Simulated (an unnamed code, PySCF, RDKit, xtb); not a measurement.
# Which structure has the formula BSiSe?

Only the formula BSiSe is given (odd number of electrons). Aim: find the structure of lowest free energy at 600 K, then its properties.

Plan: many cheap relaxations first (GFN2-xTB), then density-functional screening, relaxation at B3LYP-D3(BJ)/def2-SVP, vibrations and a final energy. The numbers are computed, not measured.

5 further runs of the same task are left out: 5 set aside as unsound or not needed.

### 1 Possible bonding patterns

All bonding patterns within simple valence rules are listed by program: one Lewis structure each, at most two rings and one unusual centre or charged pair. O–O, O–halogen and N–halogen bonds and N–N–N chains are not drawn. That gives 4 candidates.

| label | SMILES | spin |
| --- | --- | --- |
| c184 | B1=[Si][Se]1 | doublet |
| c517 | B#[Si][Se] | doublet |
| c666 | [Si]=B[Se] | doublet |
| c789 | B#[Se]#[Si] | doublet |

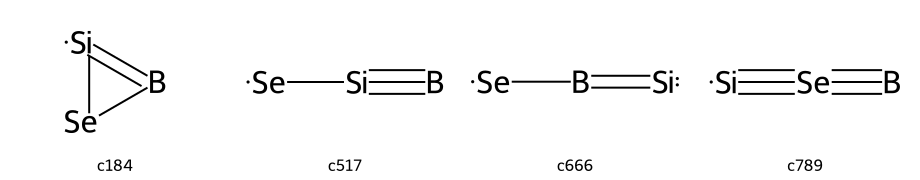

Structural formulas of the candidates.

Candidates are built by distance geometry, with a force field where one applies, in up to four conformers (letters a to d). 2 starts with atoms placed at random are added, to find patterns that the rules miss.

### 2 Search with GFN2-xTB

All 10 starts are relaxed the same way. One of them, c517b (enumerated, embedded by distance geometry and UFF), in full:

start.xyz

```xyz
3
c517b
B     -0.646125     1.456002    -1.240929
Se     2.759639     1.901082    -1.471494
Si     0.854260     1.508595    -1.180419
```

Run with:

```sh
$ xtb start.xyz --gfn 2 --opt --uhf 1
```

Log, shortened:

```text
* xtb version 6.7.1
[...]
          :  # basis functions                  24          :
[...]
          :  # electrons                        13          :
[...]
          :  Hamiltonian                  GFN2-xTB          :
[...]
          :  net charge                          0          :
          :  unpaired electrons                  1          :
[...]
   *** convergence criteria satisfied after 24 iterations ***
[...]
   *** GEOMETRY OPTIMIZATION CONVERGED AFTER 9 ITERATIONS ***
[...]
   *** convergence criteria satisfied after 3 iterations ***
[...]
         ::                     SUMMARY                     ::
         :::::::::::::::::::::::::::::::::::::::::::::::::::::
         :: total energy              -5.995296448565 Eh    ::
         :: gradient norm              0.000013583376 Eh/a0 ::
         :: HOMO-LUMO gap              0.174643669614 eV    ::
         ::.................................................::
         :: SCC energy                -6.032132799416 Eh    ::
         :: -> isotropic ES            0.013393147891 Eh    ::
         :: -> anisotropic ES         -0.000356095446 Eh    ::
         :: -> anisotropic XC         -0.031252787299 Eh    ::
         :: -> dispersion             -0.002221345583 Eh    ::
         :: repulsion energy           0.036836350851 Eh    ::
         :: add. restraining           0.000000000000 Eh    ::
         :: total charge               0.000000000160 e     ::
         :::::::::::::::::::::::::::::::::::::::::::::::::::::
[...]
         7        0.9671           -0.3243256              -8.8253 (HOMO)
         8        0.0330           -0.3179076              -8.6507 (LUMO)
[...]
     #   Z          covCN         q      C6AA      α(0)
     1   5          0.955     0.055    63.926    16.819
     2  34          0.885    -0.407   240.198    27.162
     3  14          1.840     0.352   186.417    29.015
[...]
     #   Z sym  total        # sym  WBO       # sym  WBO       # sym  WBO
 ---------------------------------------------------------------------------
     1   5      1.982 --     3      1.708     2      0.274
     2  34      2.303 --     3      2.029     1      0.274
     3  14      3.737 --     2      2.029     1      1.708
 ---------------------------------------------------------------------------
[...]
molecular dipole:
                 x           y           z       tot (Debye)
 q only:       -1.757      -0.375       0.283
   full:       -0.764      -0.646       0.668       3.057
molecular quadrupole (traceless):
[...]
          | TOTAL ENERGY               -5.995296448565 Eh   |
          | GRADIENT NORM               0.000013583376 Eh/α |
          | HOMO-LUMO GAP               0.174643669614 eV   |
           -------------------------------------------------
[...]
```

### 3 What the search left

9 of the 10 relaxations converged; 5 ended on a minimum already found. 4 distinct structures remain:

| label | start | SMILES after | spin | energy (kcal/mol) | note |
| --- | --- | --- | --- | --- | --- |
| c184a | drawn and random | [Si]=B[Se] | doublet | 0.0 | bonds changed |
| c666b | drawn | [Si]=B[Se] | doublet | 0.1 |  |
| c517b | drawn | B#[Si][Se] | doublet | 29.5 |  |
| c789a | drawn | [B][Se][Si] ‡ | doublet | 46.9 |  |

‡ marks the bonded skeleton alone, with all bonds drawn single: no Lewis structure was assigned that passes a check against the bond lengths.

GFN2-xTB has no spin polarisation, so it can't rank spin states and is rough for open shells.

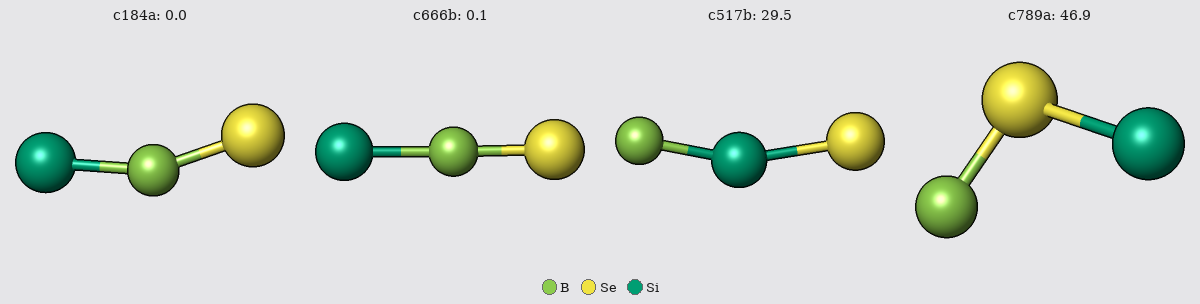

The 4 lowest minima that did not fall apart, with their GFN2-xTB energies in kcal/mol.

### 4 Single points on the low minima

A choice of the minima (the low ones first, few conformers of a pattern, up to a cap) and the lowest that fell apart get a single point at r2SCAN-D4/def2-SVP on the tight-binding geometry, and one at HF/STO-3G for comparison. The first, c184a:

input.yaml

```yaml
crystal:
  periodic: [false, false, false]
  atoms:
    - {symbol: B, position_ang: [1.131090, 1.496078, -1.121776]}
    - {symbol: Se, position_ang: [2.802855, 1.856237, -1.518482]}
    - {symbol: Si, position_ang: [-0.733101, 1.674447, -1.342469]}
basis:
  gaussian:
    orbitals: def2-SVP
magnetization:
  spin_polarized: true
  initial_magnetization: 1
hamiltonian:
  xc: r2scan
  dispersion: d4
scf:
  lower_state_search: off
```

Run with:

```sh
$ dft run input.yaml --threads 1 --pin off --max-ram 2610MiB --events-out events.jsonl --progress --plain --runs-dir runs
```

Log, shortened:

```text
Warning: RAYON_NUM_THREADS=1 ignored (pool sized by the plan → 1); use --threads N
Functional definition: r2SCAN
  name "r2SCAN"
[...]
696 factors; their error is unknown
[...]
mean field -73888.85889642 eV, -2715.3654807762 hartree, gradient 3.2e-6 eV, S^2 0.756888; 0 other end points of the search recorded, 0 dependent functions left out
reference -73888.85890506 eV, -2715.3654810936 hartree; 27, 26 occupied and 37, 38 virtual orbitals, 696 factors
Total energy: -73888.87881736 eV, -2715.3662128572 hartree
Checks for a lower state left out: stability, starts, cluster_reference, orbital_swaps, neighbouring_geometries, increment
```

Wall time 4.2 s (1 thread of Arm Neoverse V1, shared host).

Relative energies in kcal/mol, each column from its lowest structure that stays in one piece:

| label | SMILES | spin | GFN2-xTB | HF/STO-3G | r2SCAN-D4/def2-SVP |
| --- | --- | --- | --- | --- | --- |
| c666b | [Si]=B[Se] | doublet | 0.1 | 0.0 | 0.0 |
| c184a | [Si]=B[Se] | doublet | 0.0 | 4.0 | 1.5 |
| c517b | B#[Si][Se] | doublet | 29.5 | 80.7 | 49.1 |
| c789a | [B][Se][Si] ‡ | doublet | 46.9 | 49.5 | 50.3 |

‡ marks the bonded skeleton alone, with all bonds drawn single: no Lewis structure was assigned that passes a check against the bond lengths.

### 5 A second chance for lost patterns

Some ordinary bonding patterns rearranged or fell apart under GFN2-xTB. Their starts are relaxed at r2SCAN-D4/def2-SVP instead (label ending in r). The first, c184ar:

input.yaml

```yaml
crystal:
  periodic: [false, false, false]
  atoms:
    - {symbol: B, position_ang: [1.080891, 0.950548, -0.498556]}
    - {symbol: Se, position_ang: [2.172610, 2.113976, -1.818811]}
    - {symbol: Si, position_ang: [-0.052658, 1.962238, -1.665361]}
basis:
  gaussian:
    orbitals: def2-SVP
magnetization:
  spin_polarized: true
  initial_magnetization: 1
hamiltonian:
  xc: r2scan
  dispersion: d4
relax:
  f_tol: 0.01
```

Run with:

```sh
$ dft run input.yaml --threads 1 --pin off --max-ram 2610MiB --events-out events.jsonl --progress --plain --runs-dir runs
```

Log, shortened:

```text
Warning: RAYON_NUM_THREADS=1 ignored (pool sized by the plan → 1); use --threads N
[...]
Functional definition: r2SCAN
  name "r2SCAN"
[...]
696 factors; their error is unknown
[...]
mean field -73888.43106984 eV, -2715.3497584392 hartree, gradient 2.5e-6 eV, S^2 0.758112; 4 other end points of the search recorded, 0 dependent functions left out
[...]
reference -73888.43107868 eV, -2715.3497587640 hartree; 27, 26 occupied and 37, 38 virtual orbitals, 696 factors
relax step   1: F+E_penalty+E_count = -73888.45064259 eV  Δ(F+E_penalty+E_count) = +0.000e0 eV  max|allowed force component| = 1.963e0 eV/Å  Δτ_max = 0.0000 Å  (122 SCF iters, accepted)
[...]
relax step   4: F+E_penalty+E_count = -73888.69907498 eV  Δ(F+E_penalty+E_count) = -3.447e-3 eV  max|allowed force component| = 5.220e-2 eV/Å  Δτ_max = 0.0112 Å  (44 SCF iters, accepted)
[...]
relax step   5: F+E_penalty+E_count = -73888.69918348 eV  Δ(F+E_penalty+E_count) = -1.085e-4 eV  max|allowed force component| = 5.233e-3 eV/Å  Δτ_max = 0.0025 Å  (39 SCF iters, accepted)
696 factors; their error is unknown
[...]
mean field -73888.67960859 eV, -2715.3588920699 hartree, gradient 1.1e-5 eV, S^2 0.756781; 5 other end points of the search recorded, 0 dependent functions left out
[...]
reference -73888.67961738 eV, -2715.3588923927 hartree; 27, 26 occupied and 37, 38 virtual orbitals, 696 factors
Total energy: -73888.69919226 eV, -2715.3596117564 hartree
Atom 0 at     1.157249     0.990642    -0.543706 Å, force     0.002931    -0.000903     0.001059 eV/Å
Atom 1 at     2.189319     2.060297    -1.757292 Å, force     0.002302    -0.000650     0.000763 eV/Å
Atom 2 at    -0.145725     1.975823    -1.681729 Å, force    -0.005233     0.001553    -0.001822 eV/Å
Dipole moment:    -0.020229     0.079407    -0.090964 e Å
```

Run time: 54 s. Hardware: 1 thread of Arm Neoverse V1, shared host.

Energies at r2SCAN-D4/def2-SVP after that relaxation, from the lowest structure of the screen (which was not relaxed at this level):

| label | SMILES | spin | energy (kcal/mol) |
| --- | --- | --- | --- |
| c184ar | [B]1[Si][Se]1 ‡ | doublet | 5.6 |

‡ marks the bonded skeleton alone, with all bonds drawn single: no Lewis structure was assigned that passes a check against the bond lengths.

### 6 Refinement at B3LYP-D3(BJ)/def2-SVP

3 candidates are relaxed at B3LYP-D3(BJ)/def2-SVP (chosen among the lowest in one piece). The first, c666b:

input.yaml

```yaml
basis:
  gaussian: {orbitals: def2-SVP}
crystal:
  periodic: [false, false, false]
  atoms:
    - {symbol: B, position_ang: [1.091471, 1.608373, -1.318523]}
    - {symbol: Se, position_ang: [1.478887, 2.751419, -2.590404]}
    - {symbol: Si, position_ang: [0.637462, 0.384161, 0.057756]}
magnetization: {spin_polarized: true, initial_magnetization: 1}
hamiltonian: {xc: {name: B3LYP}, dispersion: d3bj}
relax: {f_tol: 0.003}
```

Run with:

```sh
$ dft run input.yaml --threads 1 --pin off --max-ram 2610MiB --events-out events.jsonl --progress --plain --runs-dir runs
```

Log, shortened:

```text
Warning: RAYON_NUM_THREADS=1 ignored (pool sized by the plan → 1); use --threads N
[...]
Functional definition: B3LYP
  name "B3LYP"
[...]
663 factors; integrals over basis functions are off by at most 4.2e-4 eV
[...]
mean field -73891.80594206 eV, -2715.4737827057 hartree, gradient 1.4e-10 eV, S^2 0.754746; 7 other end points of the search recorded, 0 dependent functions left out
[...]
reference -73891.80613813 eV, -2715.4737899113 hartree; 27, 26 occupied and 37, 38 virtual orbitals, 663 factors
relax step   1: F+E_penalty+E_count = -73891.99100236 eV  Δ(F+E_penalty+E_count) = +0.000e0 eV  max|allowed force component| = 8.107e-1 eV/Å  Δτ_max = 0.0000 Å  (287 SCF iters, accepted)
[...]
relax step   4: F+E_penalty+E_count = -73892.02990299 eV  Δ(F+E_penalty+E_count) = -1.094e-4 eV  max|allowed force component| = 1.087e-2 eV/Å  Δτ_max = 0.0063 Å  (202 SCF iters, accepted)
[...]
relax step   5: F+E_penalty+E_count = -73892.02990600 eV  Δ(F+E_penalty+E_count) = -3.012e-6 eV  max|allowed force component| = 4.467e-5 eV/Å  Δτ_max = 0.0004 Å  (153 SCF iters, accepted)
663 factors; integrals over basis functions are off by at most 4.2e-4 eV
[...]
mean field -73891.84801764 eV, -2715.4753289548 hartree, gradient 2.7e-10 eV, S^2 0.754738; 14 other end points of the search recorded, 0 dependent functions left out
[...]
reference -73891.84821428 eV, -2715.4753361812 hartree; 27, 26 occupied and 37, 38 virtual orbitals, 663 factors
Total energy: -73892.03010346 eV, -2715.4820204854 hartree
Atom 0 at     1.085070     1.625634    -1.333315 Å, force    -0.000033     0.000048    -0.000015 eV/Å
Atom 1 at     1.491638     2.768292    -2.611713 Å, force     0.000008    -0.000052     0.000039 eV/Å
Atom 2 at     0.631111     0.350027     0.093856 Å, force     0.000025     0.000005    -0.000023 eV/Å
Dipole moment:    -0.048803    -0.137153     0.153450 e Å
```

It took 2.4 min on 1 thread of Arm Neoverse V1, shared host.

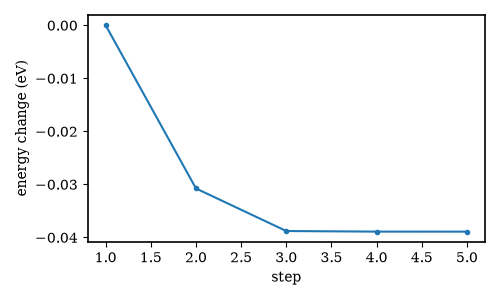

Energy along the run, all evaluated steps.

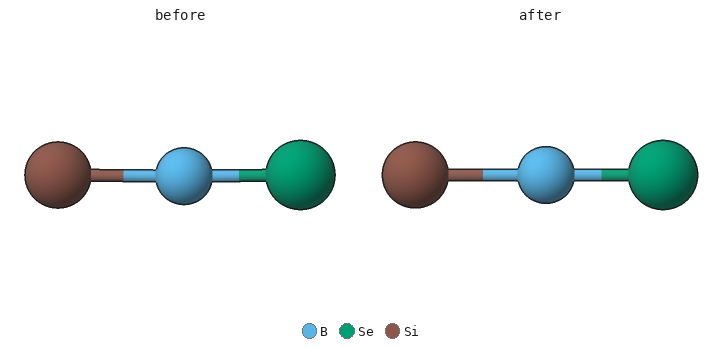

Before and after, at one scale.

After the run. Bond lengths: B1–Se2 1.762 Å, B1–Si3 1.967 Å. Angles: Se2–B1–Si3 180.0°.

### 7 After refinement

```csv
label,spin,r2SCAN-D4/def2-SVP (kcal/mol),"B3LYP-D3(BJ)/def2-SVP, relaxed (kcal/mol)",time,note
c666b,doublet,0.0,0.0,2.4 min,
c184a,doublet,1.5,0.0,1.9 min,same minimum as c666b
c184ar,doublet,5.6,11.4,20 s,
```

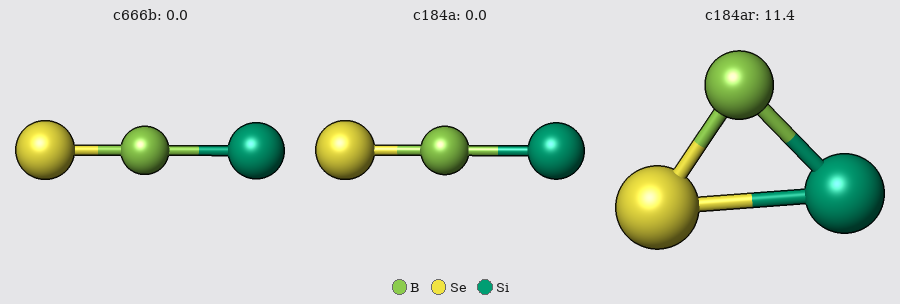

The relaxed structures, with energies at B3LYP-D3(BJ)/def2-SVP in kcal/mol.

### 8 Are they minima? Harmonic frequencies

The lowest few in one piece go on as finalists. Harmonic vibrations at B3LYP-D3(BJ)/def2-SVP test each finalist and give the zero-point energy and the thermal terms. The first, c666b:

input.yaml

```yaml
crystal:
  periodic: [false, false, false]
  atoms:
    - symbol: B
      position_ang: [0.000000, 0.000000, -0.068358]
    - symbol: Se
      position_ang: [0.000000, 0.000000, -1.830534]
    - symbol: Si
      position_ang: [0.000000, 0.000000, 1.898892]
basis:
  gaussian:
    orbitals: def2-SVP
magnetization:
  spin_polarized: true
  initial_magnetization: 1
hamiltonian:
  xc: {name: B3LYP}
  dispersion: d3bj
scf:
  lower_state_search: off
phonons: {}
```

Run with:

```sh
$ dft run input.yaml --threads 1 --pin off --max-ram 2610MiB --events-out events.jsonl --progress --plain --runs-dir runs
```

Log, shortened:

```text
Warning: RAYON_NUM_THREADS=1 ignored (pool sized by the plan → 1); use --threads N
Functional definition: B3LYP
  name "B3LYP"
[...]
665 factors; integrals over basis functions are off by at most 4.7e-4 eV
[...]
mean field -73891.84801715 eV, -2715.4753289367 hartree, gradient 4.4e-6 eV, S^2 0.754738; 0 other end points of the search recorded, 0 dependent functions left out
[...]
reference -73891.84821437 eV, -2715.4753361845 hartree; 27, 26 occupied and 37, 38 virtual orbitals, 665 factors
[...]
665 factors; integrals over basis functions are off by at most 4.7e-4 eV
mean field -73891.84801223 eV, -2715.4753287559 hartree, gradient 1.4e-6 eV, S^2 0.754738; 0 other end points of the search recorded, 0 dependent functions left out
[...]
reference -73891.84820945 eV, -2715.4753360037 hartree; 27, 26 occupied and 37, 38 virtual orbitals, 665 factors
[...]
reference -73891.84827310 eV, -2715.4753383427 hartree; 27, 26 occupied and 37, 38 virtual orbitals, 665 factors
[...]
665 factors; integrals over basis functions are off by at most 4.7e-4 eV
mean field -73891.84787460 eV, -2715.4753236983 hartree, gradient 2.3e-6 eV, S^2 0.754741; 0 other end points of the search recorded, 0 dependent functions left out
[...]
reference -73891.84807179 eV, -2715.4753309448 hartree; 27, 26 occupied and 37, 38 virtual orbitals, 665 factors
Total energy: -73892.03010355 eV, -2715.4820204885 hartree
Atom 0 at     0.000000     0.000000    -0.068358 Å, force    -0.000000     0.000000     0.000024 eV/Å
Atom 1 at     0.000000     0.000000    -1.830534 Å, force     0.000000    -0.000000     0.000023 eV/Å
Atom 2 at     0.000000     0.000000     1.898892 Å, force    -0.000000    -0.000000    -0.000047 eV/Å
Dipole moment:    -0.000000    -0.000000     0.211517 e Å
Vibrations: 156.96 210.99 361.88 1117.33 cm⁻¹, zero-point energy 0.114509 eV
Checks for a lower state left out: stability, starts, cluster_reference, orbital_swaps, neighbouring_geometries, increment
```

Wall time 35 s (1 thread of Arm Neoverse V1, shared host).

### 9 Thermal terms of the finalists

At 600 K and 1 atm, ideal gas, rigid rotor and harmonic oscillator:

```
 label           SMILES     spin  point group  lowest mode (cm⁻¹)  zero-point (kcal/mol)  G − E (kcal/mol)
 c666b    [Si][B][Se] ‡  doublet          C∞v                 157                    2.6             -35.2
c184ar  [B]1[Si][Se]1 ‡  doublet           Cs                 339                    2.4             -37.0
```

‡ marks the bonded skeleton alone, with all bonds drawn single: no Lewis structure was assigned that passes a check against the bond lengths.

### 10 Last filter: a higher level

Each finalist gets a single point at CCSD(T)/def2-TZVP.

c666b, CCSD(T)/def2-TZVP:

input.yaml

```yaml
crystal:
  periodic: [false, false, false]
  atoms:
    - {symbol: B, position_ang: [0.000000, 0.000000, -0.068358]}
    - {symbol: Se, position_ang: [0.000000, 0.000000, -1.830534]}
    - {symbol: Si, position_ang: [0.000000, 0.000000, 1.898892]}
basis:
  gaussian: {orbitals: def2-TZVP}
magnetization: {spin_polarized: true, initial_magnetization: 1}
correlation: {method: ccsd_t, frozen_orbitals: {Si: 5, B: 1, Se: 9}}
scf: {omitted_lower_state_checks: [cluster_reference]}
```

Run with:

```sh
$ dft run input.yaml --threads 1 --pin off --max-ram 2610MiB --events-out events.jsonl --progress --plain --runs-dir runs
```

Log, shortened:

```text
Warning: RAYON_NUM_THREADS=1 ignored (pool sized by the plan → 1); use --threads N
Functional definition: HF
  name "HF"
[...]
740 factors; integrals over basis functions are off by at most 1.3e-3 eV
[...]
mean field -73835.79282069 eV, -2713.4153384625 hartree, gradient 3.1e-6 eV, S^2 0.955498; 17 other end points of the search recorded, 0 dependent functions left out
15 core orbitals not correlated: weight in the atoms' cores, before any rotation towards them, 1.000 or more for the frozen orbitals, at most 0.000 for the correlated occupied ones
reference -73835.79282069 eV, -2713.4153384625 hartree; 12, 11 occupied and 89, 90 virtual orbitals, 740 factors
second order -11.40025340 eV of doubles, -0.00000000 eV of singles
cycle   1  -11.43555307 eV  change   -3.5e-2 eV  update   1.3e-1
[...]
cycle  16  -12.11646156 eV  change    4.2e-6 eV  update   1.6e-5
perturbative correction -0.67256098 eV, -0.0247161601 hartree
Total energy: -73848.58184323 eV, -2713.8853263720 hartree
Checks for a lower state left out: cluster_reference
```

Run time: 63 s. Hardware: 1 thread of Arm Neoverse V1, shared host; peak memory 0.67 GiB.

### 11 c184ar at CCSD(T)/def2-TZVP

input.yaml

```yaml
crystal:
  periodic: [false, false, false]
  atoms:
    - symbol: B
      position_ang: [1.157704, 0.993494, -0.546962]
    - symbol: Se
      position_ang: [2.199791, 2.058887, -1.755586]
    - symbol: Si
      position_ang: [-0.156652, 1.974381, -1.680179]
basis:
  gaussian:
    orbitals: def2-TZVP
total_charge: 0
magnetization:
  spin_polarized: true
  initial_magnetization: 1
correlation:
  method: ccsd_t
  frozen_orbitals: {Si: 5, B: 1, Se: 9}
scf:
  omitted_lower_state_checks: [cluster_reference]
```

Run with:

```sh
$ dft run input.yaml --threads 1 --pin off --max-ram 2610MiB --events-out events.jsonl --progress --plain --runs-dir runs
```

Log, shortened:

```text
Warning: RAYON_NUM_THREADS=1 ignored (pool sized by the plan → 1); use --threads N
Functional definition: HF
  name "HF"
[...]
747 factors; integrals over basis functions are off by at most 7.5e-4 eV
[...]
mean field -73835.29643227 eV, -2713.3970965243 hartree, gradient 1.9e-8 eV, S^2 0.774345; 8 other end points of the search recorded, 0 dependent functions left out
15 core orbitals not correlated: weight in the atoms' cores, before any rotation towards them, 1.000 or more for the frozen orbitals, at most 0.000 for the correlated occupied ones
reference -73835.29643227 eV, -2713.3970965243 hartree; 12, 11 occupied and 89, 90 virtual orbitals, 747 factors
second order -11.70019773 eV of doubles, -0.00000000 eV of singles
cycle   1  -11.68586429 eV  change    1.4e-2 eV  update   1.1e-1
[...]
cycle  15  -12.20471329 eV  change    2.8e-5 eV  update   2.5e-5
perturbative correction -0.69798970 eV, -0.0256506483 hartree
Total energy: -73848.19913526 eV, -2713.8712621135 hartree
Checks for a lower state left out: cluster_reference
```

It took 72 s on 1 thread of Arm Neoverse V1, shared host; peak memory 0.94 GiB.

(Part 1 of 2 ends here.)
